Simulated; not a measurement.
## Geometry relaxation of BNH$_{3}$Cl$_{2}$

The run: geometry relaxation of BNH$_{3}$Cl$_{2}$, multiplicity 2. Method and program: UHF/6-31G*.

The input holds or restrains some coordinates. It belongs to a series of runs on one base structure; here: pulled along the bonds that form and break, towards end A.

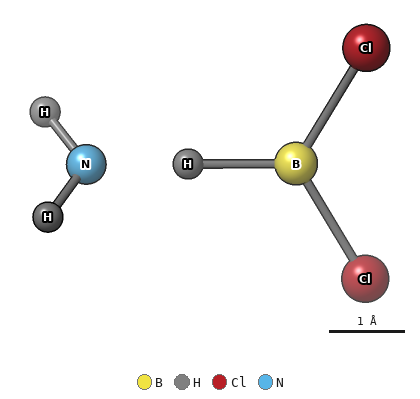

Figure 1. The starting structure (ball-and-stick view, seen on its broad side).

Key numbers

- outcome: converged under the restraints of the input
- total energy: −27207.6602 eV
- mean-field energy: −27207.6602 eV
- ⟨S²⟩: 0.758
- largest force (length of the vector) at the end, held atoms and coordinates included: 0.536 eV/Å
- hardware: 1 thread of Intel Xeon (Granite Rapids), 32 GiB of memory available, shared host
- wall time: 12 s
- peak memory: 0.21 GiB

The input
```yaml
crystal:
  periodic: [false, false, false]
  atoms:
    - { symbol: B, position_ang: [0.0, 0.0, 0.0] }
    - { symbol: H, position_ang: [0.0, 0.0, 1.44] }
    - { symbol: Cl, position_ang: [1.6108, 0.0, -0.93] }
    - { symbol: Cl, position_ang: [-1.6108, 0.0, -0.93] }
    - { symbol: "N", position_ang: [0.0, 0.0, 2.8] }
    - { symbol: H, position_ang: [-0.496, -0.7725, 3.33] }
    - { symbol: H, position_ang: [0.496, 0.7725, 3.33] }
magnetization:
  spin_polarized: true
  initial_magnetization: 1
basis:
  gaussian: { orbitals: "6-31G*" }
hamiltonian:
  xc: hf
relax:
  f_tol: 0.15
  max_steps: 25
  restrain:
    - { distance: [1, 4], at: 2.26, k: 30.0 }
    - { distance: [0, 1], at: 1.19, k: 30.0 }
```

Run as:
```bash
dft run input.yaml --threads 1 --pin off --max-ram 2048MiB --backend cpu --events-out ev --progress --plain --runs-dir out
```

Output
```
The last accepted step is kept in [file] (removed where the run ends without a failure and the disk answers)
Engine: dft, x86_64-unknown-linux-gnu
Functional definition: HF
  exchange = exact_x
  correlation = 0
801 factors; integrals over basis functions are off by at most 6.8e-4 eV
mean field evaluation 1: about -27200.6490 eV, gradient 2.5e1 eV
mean field evaluation 2: about -27200.6830 eV, gradient 2.5e1 eV
mean field evaluation 4: about -27204.5658 eV, gradient 3.2e0 eV
mean field evaluation 8: about -27204.8018 eV, gradient 3.1e-1 eV
mean field evaluation 16: about -27204.8048 eV, gradient 1.1e-5 eV
mean field evaluation 32: about -27205.2982 eV, gradient 2.7e-3 eV
mean field evaluation 64: about -27202.5071 eV, gradient 1.9e1 eV
mean field evaluation 96: about -27204.8048 eV, gradient 1.4e-2 eV
mean field -27205.29817449 eV, -999.7762674991 hartree, gradient 1.8e-6 eV, S^2 0.761078; 3 other end points of the search recorded, 0 dependent functions left out
the calculation of the forces begins
reference -27205.29817449 eV, -999.7762674991 hartree; 25, 24 occupied and 49, 50 virtual orbitals, 801 factors
relax step   1: F+E_penalty+E_count = -27205.29817449 eV  Δ(F+E_penalty+E_count) = +0.000e0 eV  max|allowed force component| = 4.643e0 eV/Å  E_restraint = 13.08750000 eV  max|allowed force component, restraints' pulls added| = 3.914e1 eV/Å  Δτ_max = 0.0000 Å  (188 SCF iters, accepted)
  distance H 1 - N 4 = 1.3600 Å
  distance B 0 - H 1 = 1.4400 Å
these checks for a lower state are left out or cut short: starts, cluster_reference, orbital_swaps, neighbouring_geometries, increment
801 factors; integrals over basis functions are off by at most 5.8e-4 eV
mean field evaluation 128: about -27205.5744 eV, gradient 9.4e-1 eV
mean field -27206.39874011 eV, -999.8167125396 hartree, gradient 2.3e-5 eV, S^2 0.758618; 2 other end points of the search recorded, 0 dependent functions left out
the calculation of the forces begins
reference -27206.39874011 eV, -999.8167125396 hartree; 25, 24 occupied and 49, 50 virtual orbitals, 801 factors
relax step   2: F+E_penalty+E_count = -27206.39874011 eV  Δ(F+E_penalty+E_count) = -1.101e0 eV  max|allowed force component| = 2.801e0 eV/Å  E_restraint = 4.94566537 eV  max|allowed force component, restraints' pulls added| = 2.163e1 eV/Å  Δτ_max = 0.1949 Å  (117 SCF iters, accepted)
  distance H 1 - N 4 = 1.6886 Å
  distance B 0 - H 1 = 1.2463 Å
these checks for a lower state are left out or cut short: starts, cluster_reference, orbital_swaps, neighbouring_geometries, increment
801 factors; integrals over basis functions are off by at most 3.6e-4 eV
mean field -27206.69859157 eV, -999.8277318775 hartree, gradient 2.9e-5 eV, S^2 0.757961; 0 other end points of the search recorded, 0 dependent functions left out
the calculation of the forces begins
reference -27206.69859157 eV, -999.8277318775 hartree; 25, 24 occupied and 49, 50 virtual orbitals, 801 factors
relax step   3: F+E_penalty+E_count = -27206.69859157 eV  Δ(F+E_penalty+E_count) = -2.999e-1 eV  max|allowed force component| = 3.275e0 eV/Å  E_restraint = 1.01893171 eV  max|allowed force component, restraints' pulls added| = 4.931e0 eV/Å  Δτ_max = 0.1948 Å  (46 SCF iters, accepted)
  distance H 1 - N 4 = 2.0102 Å
  distance B 0 - H 1 = 1.1156 Å
these checks for a lower state are left out or cut short: starts, cluster_reference, orbital_swaps, neighbouring_geometries, increment
801 factors; integrals over basis functions are off by at most 4.7e-4 eV
mean field -27207.22148352 eV, -999.8469478024 hartree, gradient 2.9e-5 eV, S^2 0.758326; 0 other end points of the search recorded, 0 dependent functions left out
the calculation of the forces begins
reference -27207.22148352 eV, -999.8469478024 hartree; 25, 24 occupied and 49, 50 virtual orbitals, 801 factors
relax step   4: F+E_penalty+E_count = -27207.22148352 eV  Δ(F+E_penalty+E_count) = -5.229e-1 eV  max|allowed force component| = 2.507e0 eV/Å  E_restraint = 0.01743197 eV  max|allowed force component, restraints' pulls added| = 1.529e0 eV/Å  Δτ_max = 0.1949 Å  (51 SCF iters, accepted)
  distance H 1 - N 4 = 2.2274 Å
  distance B 0 - H 1 = 1.1801 Å
these checks for a lower state are left out or cut short: starts, cluster_reference, orbital_swaps, neighbouring_geometries, increment
801 factors; integrals over basis functions are off by at most 5.1e-4 eV
mean field -27207.61061364 eV, -999.8612480706 hartree, gradient 2.3e-5 eV, S^2 0.758186; 0 other end points of the search recorded, 0 dependent functions left out
the calculation of the forces begins
reference -27207.61061364 eV, -999.8612480706 hartree; 25, 24 occupied and 49, 50 virtual orbitals, 801 factors
relax step   5: F+E_penalty+E_count = -27207.61061364 eV  Δ(F+E_penalty+E_count) = -3.891e-1 eV  max|allowed force component| = 8.434e-1 eV/Å  E_restraint = 0.01184939 eV  max|allowed force component, restraints' pulls added| = 1.293e0 eV/Å  Δτ_max = 0.1641 Å  (43 SCF iters, accepted)
  distance H 1 - N 4 = 2.2874 Å
  distance B 0 - H 1 = 1.1963 Å
these checks for a lower state are left out or cut short: starts, cluster_reference, orbital_swaps, neighbouring_geometries, increment
801 factors; integrals over basis functions are off by at most 4.9e-4 eV
mean field evaluation 160: about -27207.6571 eV, gradient 3.1e-4 eV
mean field -27207.65712052 eV, -999.8629571666 hartree, gradient 1.9e-5 eV, S^2 0.758099; 0 other end points of the search recorded, 0 dependent functions left out
the calculation of the forces begins
reference -27207.65712052 eV, -999.8629571666 hartree; 25, 24 occupied and 49, 50 virtual orbitals, 801 factors
relax step   6: F+E_penalty+E_count = -27207.65712052 eV  Δ(F+E_penalty+E_count) = -4.651e-2 eV  max|allowed force component| = 7.189e-1 eV/Å  E_restraint = 0.00676697 eV  max|allowed force component, restraints' pulls added| = 3.355e-1 eV/Å  Δτ_max = 0.0716 Å  (43 SCF iters, accepted)
  distance H 1 - N 4 = 2.2812 Å
  distance B 0 - H 1 = 1.1883 Å
these checks for a lower state are left out or cut short: starts, cluster_reference, orbital_swaps, neighbouring_geometries, increment
801 factors; integrals over basis functions are off by at most 4.8e-4 eV
mean field -27207.66021050 eV, -999.8630707215 hartree, gradient 1.9e-5 eV, S^2 0.758066; 0 other end points of the search recorded, 0 dependent functions left out
the calculation of the forces begins
reference -27207.66021050 eV, -999.8630707215 hartree; 25, 24 occupied and 49, 50 virtual orbitals, 801 factors
relax step   7: F+E_penalty+E_count = -27207.66021050 eV  Δ(F+E_penalty+E_count) = -3.090e-3 eV  max|allowed force component| = 5.358e-1 eV/Å  E_restraint = 0.00291125 eV  max|allowed force component, restraints' pulls added| = 2.959e-2 eV/Å  Δτ_max = 0.0253 Å  (44 SCF iters, accepted)
  distance H 1 - N 4 = 2.2723 Å
  distance B 0 - H 1 = 1.1834 Å
801 factors; integrals over basis functions are off by at most 4.8e-4 eV
mean field evaluation 192: about -27205.3875 eV, gradient 1.2e0 eV
```

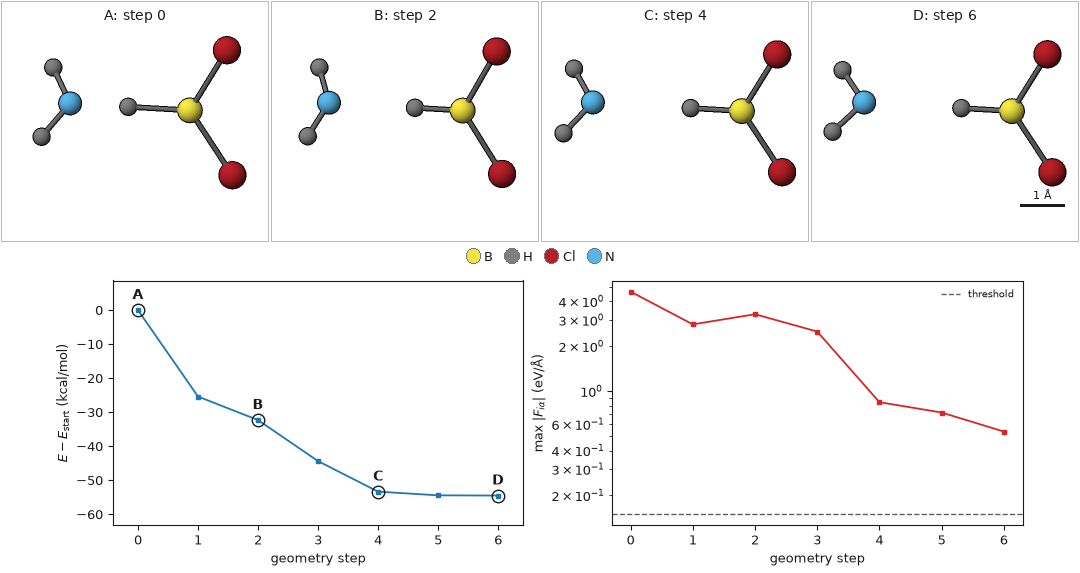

Figure 2. Frames of the restrained relaxation (ball-and-stick view, seen at a tilt) above the curves, on which the letters mark them (the first geometry is step 0 here and step 1 in the log).

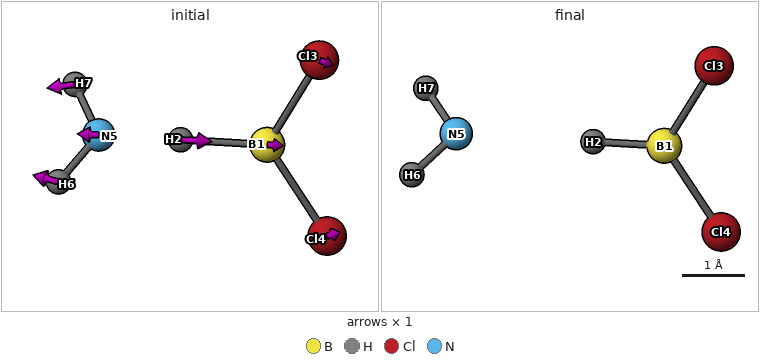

Figure 3. Before (left) and after (right) the restrained relaxation, at one scale (ball-and-stick view, seen at a tilt). The pink arrows give the displacements, at true length. After 6 geometry steps the energy has fallen by 54.5 kcal/mol. The largest force component goes from 4.6 to 0.54 eV/Å. H2 moves most after the best rigid fit: 0.54 Å. By element the largest moves are H 0.54 Å, N 0.37 Å, B 0.28 Å, Cl 0.26 Å. Among the contacts that change: B1–H2 1.440 → 1.183 Å, B1–Cl3 1.860 → 1.755 Å, N5–H6 1.060 → 1.013 Å. Among the angles that change: H6–N5–H7 120.0° → 104.5°. (Atoms are counted from 1 in the order of the input.)

```
mean field -27207.66021050 eV, -999.8630707215 hartree, gradient 1.9e-5 eV, S^2 0.758066; 1 other end points of the search recorded, 0 dependent functions left out
the calculation of the forces begins
reference -27207.66021050 eV, -999.8630707215 hartree; 25, 24 occupied and 49, 50 virtual orbitals, 801 factors
Total energy: -27207.66021050 eV, -999.8630707215 hartree
Atom 0 at     0.000000     0.000000    -0.282897 Å, force     0.000000     0.000000     0.167789 eV/Å
Atom 1 at    -0.000000     0.000000     0.900549 Å, force    -0.000000    -0.000000    -0.535827 eV/Å
Atom 2 at     1.514460     0.013280    -1.168629 Å, force     0.022379     0.000968     0.009500 eV/Å
Atom 3 at    -1.514460    -0.013280    -1.168629 Å, force    -0.022379    -0.000968     0.009500 eV/Å
Atom 4 at    -0.000000     0.000000     3.172843 Å, force     0.000000     0.000000     0.384163 eV/Å
Atom 5 at    -0.451494    -0.661782     3.793381 Å, force     0.017163     0.027745    -0.017563 eV/Å
Atom 6 at     0.451494     0.661782     3.793381 Å, force    -0.017163    -0.027745    -0.017563 eV/Å
Dipole moment:    -0.000000     0.000000     0.786579 e Å
```

Trajectory as extended XYZ (Å, eV, eV/Å), 7 frames, from step=1 to step=7
```
7
Properties=species:S:1:pos:R:3:forces:R:3 step=1 energy=-27205.29817
B     0.0000    0.0000    0.0000    0.0000   0.0000   0.2863
H     0.0000    0.0000    1.4400    0.0000   0.0000  -4.6428
Cl    1.6108    0.0000   -0.9300   -1.5863   0.0019   0.4690
Cl   -1.6108    0.0000   -0.9300    1.5863  -0.0019   0.4690
N     0.0000    0.0000    2.8000    0.0000   0.0000   3.7920
H    -0.4960   -0.7725    3.3300    1.2455   1.9460  -0.1868
H     0.4960    0.7725    3.3300   -1.2455  -1.9460  -0.1868
7
Properties=species:S:1:pos:R:3:forces:R:3 step=2 energy=-27206.39874
B     0.0000    0.0000   -0.0012    0.0000   0.0000  -0.7903
H     0.0000    0.0000    1.2451    0.0000   0.0000  -2.8011
Cl    1.5960    0.0000   -0.9271   -1.6314   0.0029   0.7001
Cl   -1.5960    0.0000   -0.9271    1.6314  -0.0029   0.7001
N     0.0000    0.0000    2.9337    0.0000   0.0000  -0.6890
H    -0.4937   -0.7688    3.3584    0.5246   0.8264   1.4401
H     0.4937    0.7688    3.3584   -0.5246  -0.8264   1.4401
7
Properties=species:S:1:pos:R:3:forces:R:3 step=3 energy=-27206.69859
B     0.0000    0.0000   -0.0652    0.0000   0.0000  -2.6986
H     0.0000    0.0000    1.0503    0.0000   0.0000   1.2768
Cl    1.5788    0.0001   -0.9234   -1.0236   0.0028   0.1984
Cl   -1.5788   -0.0001   -0.9234    1.0236  -0.0028   0.1984
N     0.0000    0.0000    3.0606    0.0000   0.0000  -3.2752
H    -0.4925   -0.7667    3.4205   -0.0814  -0.1175   2.1501
H     0.4925    0.7667    3.4205    0.0814   0.1175   2.1501
7
Properties=species:S:1:pos:R:3:forces:R:3 step=4 energy=-27207.22148
B     0.0000    0.0000   -0.2224    0.0000   0.0000   0.4039
H     0.0000    0.0000    0.9576    0.0000   0.0000  -0.4556
Cl    1.5473    0.0012   -1.0554   -0.2378   0.0015  -0.1956
Cl   -1.5473   -0.0012   -1.0554    0.2378  -0.0015  -0.1956
N     0.0000    0.0000    3.1850    0.0000   0.0000  -2.5070
H    -0.4908   -0.7607    3.6153    0.4385   0.6848   1.4749
H     0.4908    0.7607    3.6153   -0.4385  -0.6848   1.4749
7
Properties=species:S:1:pos:R:3:forces:R:3 step=5 energy=-27207.61061
B     0.0000    0.0000   -0.2818    0.0000   0.0000   0.6354
H     0.0000    0.0000    0.9144    0.0000   0.0000  -0.8434
Cl    1.5112    0.0132   -1.1629    0.1393   0.0022  -0.0609
Cl   -1.5112   -0.0132   -1.1629   -0.1393  -0.0022  -0.0609
N     0.0000    0.0000    3.2018    0.0000   0.0000  -0.4707
H    -0.4744   -0.6971    3.7657    0.3422   0.5060   0.4003
H     0.4744    0.6971    3.7657   -0.3422  -0.5060   0.4003
7
Properties=species:S:1:pos:R:3:forces:R:3 step=6 energy=-27207.65712
B     0.0000    0.0000   -0.2979    0.0000   0.0000   0.3867
H     0.0000    0.0000    0.8904    0.0000   0.0000  -0.6564
Cl    1.5208    0.0058   -1.1722   -0.0251   0.0006  -0.0334
Cl   -1.5208   -0.0058   -1.1722    0.0251  -0.0006  -0.0334
N     0.0000    0.0000    3.1716    0.0000   0.0000   0.7189
H    -0.4326   -0.6597    3.8101   -0.0563  -0.0835  -0.1912
H     0.4326    0.6597    3.8101    0.0563   0.0835  -0.1912
7
Properties=species:S:1:pos:R:3:forces:R:3 step=7 energy=-27207.66021
B     0.0000    0.0000   -0.2829    0.0000   0.0000   0.1678
H     0.0000    0.0000    0.9005    0.0000   0.0000  -0.5358
Cl    1.5145    0.0133   -1.1686    0.0224   0.0010   0.0095
Cl   -1.5145   -0.0133   -1.1686   -0.0224  -0.0010   0.0095
N     0.0000    0.0000    3.1728    0.0000   0.0000   0.3842
H    -0.4515   -0.6618    3.7934    0.0172   0.0277  -0.0176
H     0.4515    0.6618    3.7934   -0.0172  -0.0277  -0.0176
```
